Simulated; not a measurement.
# NbB2/SiC/Mg: conductance against the thickness of the layer, part 4 of 6

How fast does the current through NbB2/SiC/Mg fall with each added layer? The lower electrode is NbB2 AlB2(0001), the upper one Mg hcp(0001); the barrier is SiC wurtzite(0001) (whole bilayers). In the first transport cell, after relaxation, the nearest pair of electrode and barrier is Nb–C at 2.17 Å, along the normal, at the lower face and Mg–Si at 2.92 Å, at a slant, at the upper one. All share a net of side 3.09 Å, which strains the lower electrode by -0.6 %, the upper one by -3.1 % and the barrier by +0.0 %, against typed lattice constants near PBE's. The first steps treat the bulk electrodes alone.

PBE DFT, plane waves, PAW files (the session's first sound run).

So far, transmission at the Fermi level (a spin, zone mean): step 5 (T(E) of the junction) 0.00880. Also channels of the lower lead: step 5 1.41.

**6. Conductance on a fine mesh, atomic planes in the barrier 4, gap between the electrodes 7.63 Å**

Level of this step: PBE DFT, plane waves, PAW files; ballistic transmission by layer matching between semi-infinite leads.

System of this step: NbB2/SiC/Mg. The cell holds 37 atoms: 8 Nb, 14 B, 2 C, 2 Si and 11 Mg. Its edges and angles: a = 3.090 Å, b = 3.090 Å, c = 71.187 Å, α = 90.0°, β = 90.0°, γ = 120.0°. Regions: left electrode, 22 atoms (8 Nb and 14 B); barrier, 4 atoms (2 C and 2 Si); right electrode, 11 atoms (11 Mg). Vacuum lies along c.

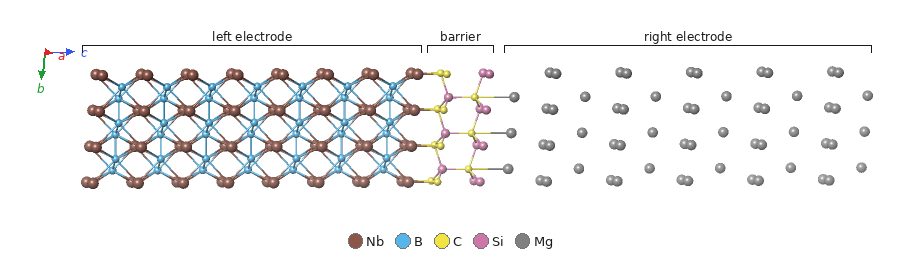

The cell of this step (niobium brown, boron blue, carbon yellow, silicon pink, magnesium grey). Bonds to atoms that aren't drawn are left out. 1×3×1 cells are drawn. Some periodic images of atoms are drawn too.

The conductance needs T(E) within ten thermal energies of the Fermi level, on steps under 1.5 kT, and a finer mesh (30×30), since the current can rest on few wavevectors.

input.yaml

```yaml
crystal:
  lattice:
    - [3.09, 0.0, 0.0]
    - [-1.545, 2.6760184977, 0.0]
    - [0.0, 0.0, 71.1872798447]
  atoms:
    - { symbol: Nb, position: [0.0, 0.0, 0.0983321742] }
    - { symbol: B, position: [0.33333333, 0.66666667, 0.1218481957] }
    - { symbol: B, position: [0.66666667, 0.33333333, 0.1218481957] }
    - { symbol: Nb, position: [0.0, 0.0, 0.1453642172] }
    - { symbol: B, position: [0.33333333, 0.66666667, 0.1688802387] }
    - { symbol: B, position: [0.66666667, 0.33333333, 0.1688802387] }
    - { symbol: Nb, position: [0.0, 0.0, 0.1923962603] }
    - { symbol: B, position: [0.33333333, 0.66666667, 0.2159122818] }
    - { symbol: B, position: [0.66666667, 0.33333333, 0.2159122818] }
    - { symbol: Nb, position: [0.0, 0.0, 0.2394283033] }
    - { symbol: B, position: [0.33333333, 0.66666667, 0.2629443248] }
    - { symbol: B, position: [0.66666667, 0.33333333, 0.2629443248] }
    - { symbol: Nb, position: [0.0, 0.0, 0.2864603463] }
    - { symbol: B, position: [0.33333333, 0.66666667, 0.3099763679] }
    - { symbol: B, position: [0.66666667, 0.33333333, 0.3099763679] }
    - { symbol: Nb, position: [0.0, 0.0, 0.3334923894] }
    - { symbol: B, position: [0.33333333, 0.66666667, 0.3570084109] }
    - { symbol: B, position: [0.66666667, 0.33333333, 0.3570084109] }
    - { symbol: Nb, position: [0.0, 0.0, 0.3805244324] }
    - { symbol: B, position: [0.33333333, 0.66666667, 0.4040404539] }
    - { symbol: B, position: [0.66666667, 0.33333333, 0.4040404539] }
    - { symbol: Nb, position: [0.0, 0.0, 0.4265876472] }
    - { symbol: C, position: [0.0, 0.0, 0.4570728936] }
    - { symbol: Si, position: [0.33333333, 0.66666667, 0.4651904117] }
    - { symbol: C, position: [0.33333333, 0.66666667, 0.4925132437] }
    - { symbol: Si, position: [0.0, 0.0, 0.5013980596] }
    - { symbol: Mg, position: [0.33333333, 0.66666667, 0.5338322513] }
    - { symbol: Mg, position: [0.0, 0.0, 0.5707646302] }
    - { symbol: Mg, position: [0.33333333, 0.66666667, 0.6075316519] }
    - { symbol: Mg, position: [0.0, 0.0, 0.6442986736] }
    - { symbol: Mg, position: [0.33333333, 0.66666667, 0.6810656954] }
    - { symbol: Mg, position: [0.0, 0.0, 0.7178327171] }
    - { symbol: Mg, position: [0.33333333, 0.66666667, 0.7545997389] }
    - { symbol: Mg, position: [0.0, 0.0, 0.7913667606] }
    - { symbol: Mg, position: [0.33333333, 0.66666667, 0.8281337824] }
    - { symbol: Mg, position: [0.0, 0.0, 0.8649008041] }
    - { symbol: Mg, position: [0.33333333, 0.66666667, 0.9016678258] }
kpoints:
  mp_grid: { grid: [12, 12, 1] }
scf:
  occupations: { method: fermi_dirac, width: 0.1 }
  max_iter: 150
hamiltonian:
  xc: pbe
output:
  transmission:
    kmesh: [30, 30]
    e_range: [-0.26, 0.27]
    de: 0.0375
    leads: [[9, 12], [31, 33]]
```

Started as:

```bash
$ dft run input.yaml --threads 4 --pin off --max-ram 10240MiB --backend cpu --events-out ev --progress --plain --runs-dir out
```

Numbers of over 12 decimals in the logs are rounded to 6 here.

The program printed:

```text
[...]
Crystal: 37 atoms, lattice volume = 588.640 Å³
Basis set: ecut = 420 eV, 11445 PW (Γ)
Bands: 173, of which v1, the nominal top of the filled ones, is band 136 counted from 1 (135 counted from 0)
Symmetry: 6 space group operations
[...]
k-points: 19 of 144 (time reversal used)
[...]
SCF iter   1: F=—  HF=-61550.704337 eV  |F-HF|=—  |Δ(HF+E_count)|=         —  Δρ=1.16e-2  dr2=3.44e2  ethr=1.77e-3  ⟨swp⟩=15.9  Hψ=22398  notcnv=0  defer=42
[...]
SCF iter   9: F=-61549.986577 eV  HF=-61549.986577 eV  |F-HF|=1.47e-8  |Δ(HF+E_count)|=   1.35e-8  Δρ=7.08e-7  dr2=2.05e-8  ethr=3.68e-11  ⟨swp⟩=18.0  Hψ=13438  notcnv=0
SCF 1 converged in 9 iterations: F = -61549.986577 eV  dr2 = 2.05e-8
[...]
transmission: 508 of 5005 steps passed
transmission: 1003 of 5005 steps passed
[...]
transmission: 5005 of 5005 steps passed
SCF converged after 9 iterations
Free energy (F): -61549.986577 eV
[...]
Internal energy: -61549.501942 eV  (E = F + TS)
E sigma→0 (E₀):  -61549.744259 eV
Entropy (-TS):   -0.484635 eV (-13.098 meV/atom)
Fermi energy:    9.160676 eV
[...]
--- Band table (eV; the first three rows and the last of 19) ---
  k-point 0: bands = [... 132 lower, 8.2131, 8.2131, 8.2386, 8.2386, 8.3110, 8.5518, 8.7038, 8.7038, ... 33 higher]
  k-point 1: bands = [... 132 lower, 8.0829, 8.1608, 8.4201, 8.4430, 8.5006, 8.6669, 8.7646, 8.8518, ... 33 higher]
  k-point 2: bands = [... 132 lower, 8.1894, 8.5835, 8.6102, 8.7374, 8.8127, 8.9428, 9.0402, 9.0819, ... 33 higher]
  k-point 18: bands = [... 132 lower, 9.1265, 9.1401, 9.2327, 9.3460, 9.3954, 9.4028, 9.4118, 9.4499, ... 33 higher]
--- Transmission ---
  basis      : 73 plane waves across, 55 finite elements along
  points     : 91, standing for a mesh of 30 x 30
  filling    : by the input's occupations and mesh, since the crystals that have channels conduct as metals do. If one of these is a semiconductor, that mesh has misplaced its level
[...]
filled         : 9.2 meV under the level at which it is neutral
    channels       : 1.338889e0 a spin
    conductance    : 1.2552e15 S/m² at 300 K; may be off by some 0.0 % by where its bands' edges are placed, 4.8 % from the k-mesh, 0.4 % from the distance to neutral
    slowest decay  : 0.0364 /Å at (0.3333, 0.3333)
[...]
filled         : 27.5 meV under the level at which it is neutral
    channels       : 8.411111e-1 a spin
[...]
slowest decay  : 0.0107 /Å at (0.1667, 0.1667)
  junction   : crystal 0 to crystal 1, 20.13 to 47.87 Å
    transmission   : 1.411518e-1 a spin
    conductance    : 1.3055e14 S/m² at 300 K (1.1046e14 on every other point, 1.3075e14 on every other energy)
    error estimate : 0.2 % from the energy spacing and 0.0 % from band edges of the leads and from resonances (wavevectors taken as independent; lower de), 18.7 % from the k-mesh, 13.2 % from the steps of its leads' Hamiltonians or their offsets (lay more layers), 2.6 % from the distance to neutral
    resistance     : 6.6386e-3 Ω µm² beyond half of each lead's own
```

Run time: 3.3 min. Hardware: 4 threads of Arm Neoverse V2, shared host; peak memory 3 GiB; 12 min of CPU time.

Numbers from this step:

- free energy: -61549.9866 eV
- Fermi energy: 9.161 eV
- transmission at the Fermi level (a spin, zone mean): 0.1412
- channels of the lower lead: 1.339
- channels of the upper lead: 0.8411
- potential step in the lower lead: 4.6 meV
- ballistic conductance of the lower lead: 1.26e15 S/m²
- potential step in the upper lead: 13.4 meV
- ballistic conductance of the upper lead: 8.03e14 S/m²
- junction conductance: 1.31e14 S/m²
- error estimates by source, in the log's order: 0.2, 0, 18.7, 13.2, 2.6 %
- resistance-area product beyond the leads: 0.006639 Ω um²

One spin. The transmission, zone mean by energy, zero at the Fermi level:

| energy (eV) | transmission, zone mean |
| --- | --- |
| -0.260 | 0.129 |
| -0.223 | 0.126 |
| -0.185 | 0.137 |
| -0.147 | 0.133 |
| -0.110 | 0.143 |
| -0.072 | 0.155 |
| -0.035 | 0.143 |
| 0.003 | 0.141 |
| 0.040 | 0.136 |
| 0.077 | 0.132 |
| 0.115 | 0.131 |
| 0.152 | 0.123 |
| 0.190 | 0.114 |
| 0.228 | 0.0993 |
| 0.265 | 0.105 |

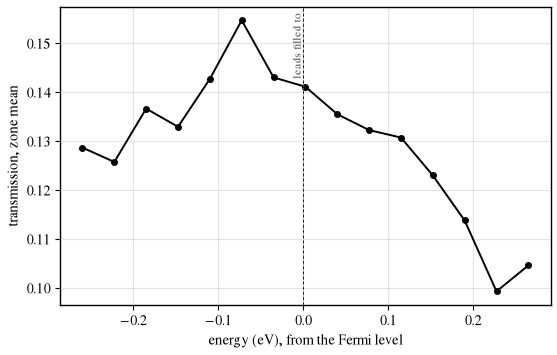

Transmission, zone mean, plotted against energy.

One spin. Open channels, zone mean against energy, zero at the Fermi level:

| energy (eV) | lower lead | upper lead |
| --- | --- | --- |
| -0.260 | 1.12 | 0.794 |
| -0.223 | 1.19 | 0.828 |
| -0.185 | 1.22 | 0.821 |
| -0.147 | 1.31 | 0.861 |
| -0.110 | 1.30 | 0.888 |
| -0.072 | 1.31 | 0.901 |
| -0.035 | 1.32 | 0.861 |
| 0.003 | 1.34 | 0.841 |
| 0.040 | 1.34 | 0.861 |
| 0.077 | 1.43 | 0.854 |
| 0.115 | 1.43 | 0.914 |
| 0.152 | 1.46 | 0.921 |
| 0.190 | 1.46 | 0.901 |
| 0.228 | 1.58 | 0.914 |
| 0.265 | 1.58 | 0.908 |

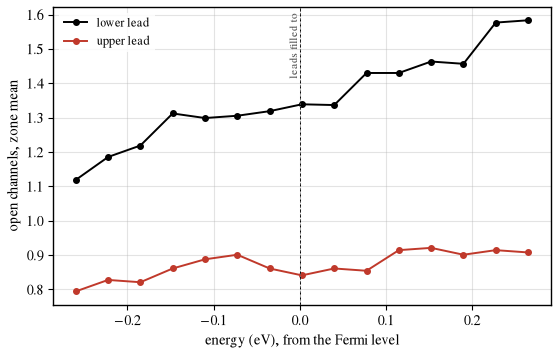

Open channels, zone mean, plotted against energy.

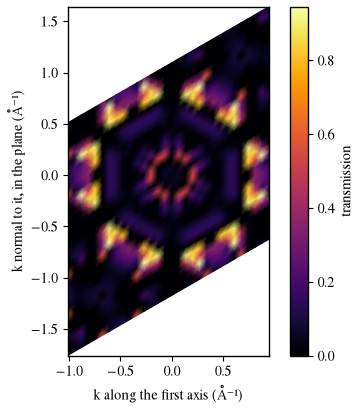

Transmission over k1 and k2. At 0.0025 eV from the Fermi level.

G = 1.3e14 S/m² (1/G = 0.00766 Ω µm²). The largest error estimate is 19 %, from the mesh across the current. In the worse lead the potential repeats within 13 meV, which the program lets pass, though it still puts 13 % of error on the junction's conductance through them. By hand, Landauer's formula with T at one energy: G = (e²/h) ΣT / A = 3.874e-5 S × 0.282 / 8.269 Å² = 1.3e14 S/m², with T summed over both spins. The printed value averages T over the Fermi window and is 0.99 times this.

**7. Conductance, 41 atoms**

System of this step: NbB2/SiC/Mg. The cell holds 41 atoms: 8 Nb, 14 B, 4 C, 4 Si and 11 Mg. Its edges and angles: a = 3.090 Å, b = 3.090 Å, c = 76.258 Å, α = 90.0°, β = 90.0°, γ = 120.0°. Regions: left electrode, 22 atoms (8 Nb and 14 B); barrier, 8 atoms (4 C and 4 Si); right electrode, 11 atoms (11 Mg). Vacuum lies along c.

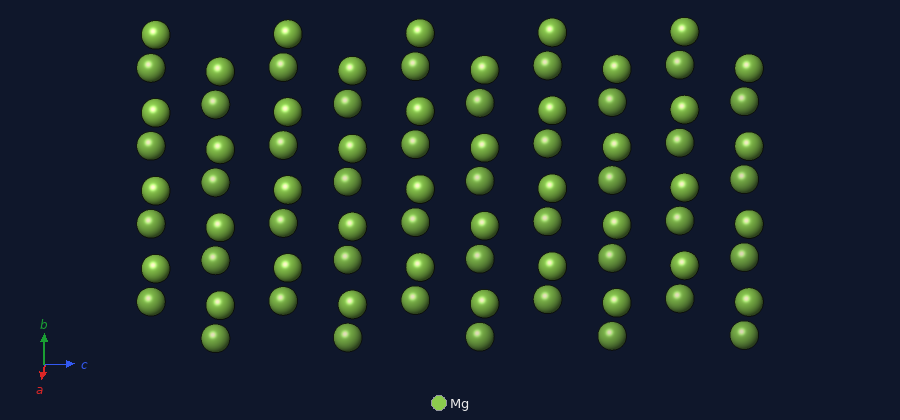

The cell of this step (niobium light grey, boron orange, carbon red, silicon blue, magnesium green). Drawn is a stretch of 24 Å of the 62 Å that the atoms span along c, seen along the normal of the bc plane, with neighbouring cells across it.

Barrier layers are added or taken out in the middle, and the relaxed faces stay.

input.yaml

```yaml
crystal:
  lattice:
    - [3.09, 0.0, 0.0]
    - [-1.545, 2.6760184977, 0.0]
    - [0.0, 0.0, 76.2584899797]
  atoms:
    - { symbol: Nb, position: [0.0, 0.0, 0.0917930581] }
    - { symbol: B, position: [0.33333333, 0.66666667, 0.1137452578] }
    - { symbol: B, position: [0.66666667, 0.33333333, 0.1137452578] }
    - { symbol: Nb, position: [0.0, 0.0, 0.1356974576] }
    - { symbol: B, position: [0.33333333, 0.66666667, 0.1576496573] }
    - { symbol: B, position: [0.66666667, 0.33333333, 0.1576496573] }
    - { symbol: Nb, position: [0.0, 0.0, 0.1796018571] }
    - { symbol: B, position: [0.33333333, 0.66666667, 0.2015540568] }
    - { symbol: B, position: [0.66666667, 0.33333333, 0.2015540568] }
    - { symbol: Nb, position: [0.0, 0.0, 0.2235062566] }
    - { symbol: B, position: [0.33333333, 0.66666667, 0.2454584564] }
    - { symbol: B, position: [0.66666667, 0.33333333, 0.2454584564] }
    - { symbol: Nb, position: [0.0, 0.0, 0.2674106561] }
    - { symbol: B, position: [0.33333333, 0.66666667, 0.2893628559] }
    - { symbol: B, position: [0.66666667, 0.33333333, 0.2893628559] }
    - { symbol: Nb, position: [0.0, 0.0, 0.3113150556] }
    - { symbol: B, position: [0.33333333, 0.66666667, 0.3332672554] }
    - { symbol: B, position: [0.66666667, 0.33333333, 0.3332672554] }
    - { symbol: Nb, position: [0.0, 0.0, 0.3552194551] }
    - { symbol: B, position: [0.33333333, 0.66666667, 0.3771716549] }
    - { symbol: B, position: [0.66666667, 0.33333333, 0.3771716549] }
    - { symbol: Nb, position: [0.0, 0.0, 0.3982194537] }
    - { symbol: C, position: [0.0, 0.0, 0.426677423] }
    - { symbol: Si, position: [0.33333333, 0.66666667, 0.434255124] }
    - { symbol: C, position: [0.33333333, 0.66666667, 0.4597609802] }
    - { symbol: Si, position: [0.0, 0.0, 0.467629147] }
    - { symbol: C, position: [0.0, 0.0, 0.492974204] }
    - { symbol: Si, position: [0.33333333, 0.66666667, 0.5008856475] }
    - { symbol: C, position: [0.33333333, 0.66666667, 0.5262612497] }
    - { symbol: Si, position: [0.0, 0.0, 0.534555223] }
    - { symbol: Mg, position: [0.33333333, 0.66666667, 0.5648325323] }
    - { symbol: Mg, position: [0.0, 0.0, 0.5993088979] }
    - { symbol: Mg, position: [0.33333333, 0.66666667, 0.6336309028] }
    - { symbol: Mg, position: [0.0, 0.0, 0.6679529077] }
    - { symbol: Mg, position: [0.33333333, 0.66666667, 0.7022749126] }
    - { symbol: Mg, position: [0.0, 0.0, 0.7365969175] }
    - { symbol: Mg, position: [0.33333333, 0.66666667, 0.7709189224] }
    - { symbol: Mg, position: [0.0, 0.0, 0.8052409273] }
    - { symbol: Mg, position: [0.33333333, 0.66666667, 0.8395629321] }
    - { symbol: Mg, position: [0.0, 0.0, 0.873884937] }
    - { symbol: Mg, position: [0.33333333, 0.66666667, 0.9082069419] }
kpoints:
  mp_grid: { grid: [12, 12, 1] }
scf:
  occupations: { method: fermi_dirac, width: 0.1 }
  max_iter: 150
hamiltonian:
  xc: pbe
output:
  transmission:
    kmesh: [30, 30]
    e_range: [-0.26, 0.27]
    de: 0.0375
    leads: [[9, 12], [35, 37]]
```

The program printed:

```text
[...]
Crystal: 41 atoms, lattice volume = 630.574 Å³
Basis set: ecut = 420 eV, 12255 PW (Γ)
Bands: 185, of which v1, the nominal top of the filled ones, is band 144 counted from 1 (143 counted from 0)
Symmetry: 6 space group operations
[...]
k-points: 19 of 144 (time reversal used)
[...]
SCF iter   1: F=—  HF=-63324.775755 eV  |F-HF|=—  |Δ(HF+E_count)|=         —  Δρ=1.06e-2  dr2=3.09e2  ethr=1.77e-3  ⟨swp⟩=15.3  Hψ=24819  notcnv=0  defer=86
[...]
SCF iter  10: F=-63324.167131 eV  HF=-63324.167131 eV  |F-HF|=1.07e-8  |Δ(HF+E_count)|=   4.21e-9  Δρ=6.37e-7  dr2=1.66e-8  ethr=3.47e-11  ⟨swp⟩=19.1  Hψ=13507  notcnv=0
SCF 1 converged in 10 iterations: F = -63324.167131 eV  dr2 = 1.66e-8
[...]
transmission: 553 of 5460 steps passed
transmission: 1093 of 5460 steps passed
[...]
transmission: 5460 of 5460 steps passed
SCF converged after 10 iterations
Free energy (F): -63324.167131 eV
[...]
Internal energy: -63323.677722 eV  (E = F + TS)
E sigma→0 (E₀):  -63323.922426 eV
Entropy (-TS):   -0.489409 eV (-11.937 meV/atom)
Fermi energy:    9.234849 eV
[...]
--- Band table (eV; the first three rows and the last of 19) ---
  k-point 0: bands = [... 140 lower, 8.2855, 8.2855, 8.3705, 8.3705, 8.3930, 8.6211, 8.7868, 8.7868, ... 37 higher]
  k-point 1: bands = [... 140 lower, 8.1848, 8.2565, 8.4916, 8.5171, 8.5770, 8.7272, 8.8408, 8.9309, ... 37 higher]
  k-point 2: bands = [... 140 lower, 8.2635, 8.6576, 8.6844, 8.8121, 8.9233, 9.0165, 9.0649, 9.1555, ... 37 higher]
  k-point 18: bands = [... 140 lower, 9.1866, 9.1994, 9.3042, 9.4201, 9.4759, 9.4801, 9.4856, 9.4891, ... 37 higher]
--- Transmission ---
  basis      : 73 plane waves across, 60 finite elements along
  points     : 91, standing for a mesh of 30 x 30
[...]
filled         : 9.3 meV under the level at which it is neutral
    channels       : 1.338889e0 a spin
[...]
slowest decay  : 0.0364 /Å at (0.3333, 0.3333)
[...]
filled         : 29.4 meV under the level at which it is neutral
    channels       : 8.411111e-1 a spin
[...]
slowest decay  : 0.0110 /Å at (0.3000, 0.0333)
  junction   : crystal 0 to crystal 1, 20.13 to 52.94 Å
    transmission   : 1.360762e-2 a spin
[...]
resistance     : 8.2571e-2 Ω µm² beyond half of each lead's own
```

Elapsed: 3.8 min, on 4 threads; peak memory 3.3 GiB; 14 min of CPU time.

Numbers from this step:

| Quantity | Value |
| --- | --- |
| free energy | -63324.1671 eV |
| Fermi energy | 9.235 eV |
| transmission at the Fermi level (a spin, zone mean) | 0.01361 |
| potential step in the lower lead | 4.5 meV |
| potential step in the upper lead | 14.1 meV |
| junction conductance | 1.20e13 S/m² |
| error estimates by source, in the log's order | 2.8, 0.1, 29.9, 18.6, 4.3 % |
| resistance-area product beyond the leads | 0.08257 Ω um² |

One spin. The transmission, zone mean by energy, zero at the Fermi level:

| energy (eV) | transmission, zone mean |
| --- | --- |
| -0.260 | 0.0201 |
| -0.223 | 0.0161 |
| -0.185 | 0.0141 |
| -0.147 | 0.0173 |
| -0.110 | 0.0201 |
| -0.072 | 0.0145 |
| -0.035 | 0.0114 |
| 0.003 | 0.0136 |
| 0.040 | 0.0118 |
| 0.077 | 0.0107 |
| 0.115 | 0.0115 |
| 0.152 | 0.0155 |
| 0.190 | 0.0137 |
| 0.228 | 0.00983 |
| 0.265 | 0.00824 |

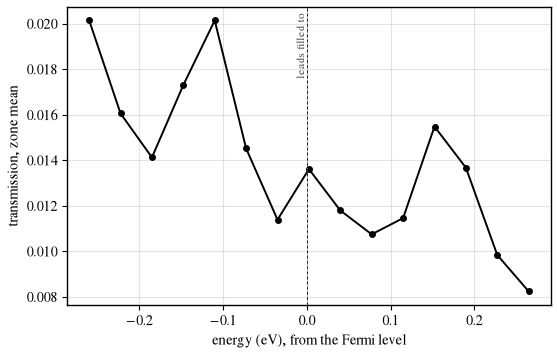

Transmission, zone mean, plotted against energy.

One spin. Open channels, zone mean against energy, zero at the Fermi level:

| energy (eV) | lower lead | upper lead |
| --- | --- | --- |
| -0.260 | 1.12 | 0.794 |
| -0.223 | 1.19 | 0.814 |
| -0.185 | 1.22 | 0.821 |
| -0.147 | 1.31 | 0.861 |
| -0.110 | 1.30 | 0.874 |
| -0.072 | 1.31 | 0.901 |
| -0.035 | 1.32 | 0.861 |
| 0.003 | 1.34 | 0.841 |
| 0.040 | 1.34 | 0.861 |
| 0.077 | 1.43 | 0.861 |
| 0.115 | 1.43 | 0.888 |
| 0.152 | 1.46 | 0.921 |
| 0.190 | 1.46 | 0.901 |
| 0.228 | 1.58 | 0.901 |
| 0.265 | 1.58 | 0.908 |

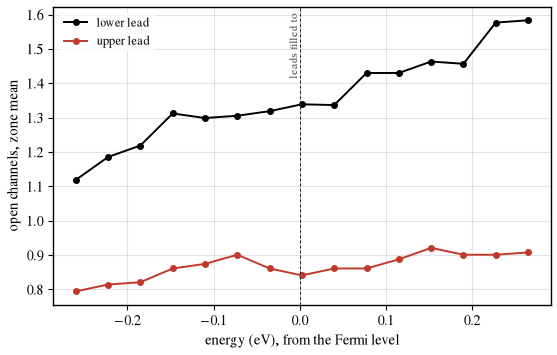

Open channels, zone mean against energy.

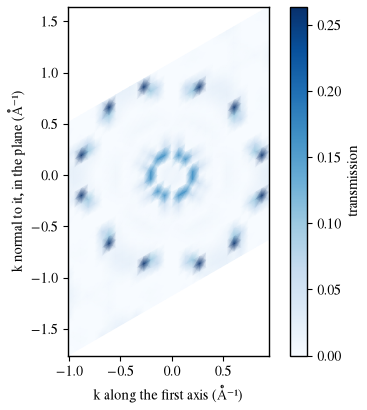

Transmission over k1 and k2. At 0.0025 eV from the Fermi level.

G = 1.2e13 S/m² (1/G = 0.0836 Ω µm²), 0.092 times the step before of this kind. The largest error estimate is 30 %, from the mesh across the current. In the worse lead the potential repeats within 14 meV, which the program lets pass, though it still puts 19 % of error on the junction's conductance through them.

(Continued in part 5 of 6.)

[Logs are printed without paths, hosts, clocks, repeated set-up lines and the standing remarks that a program may print on its own settings, such as how far it seeks lower states.]

[Hosts, paths, dates, database ids (printed as entryN), source tags and the programs' standing remarks are cut or masked in the printed files.]
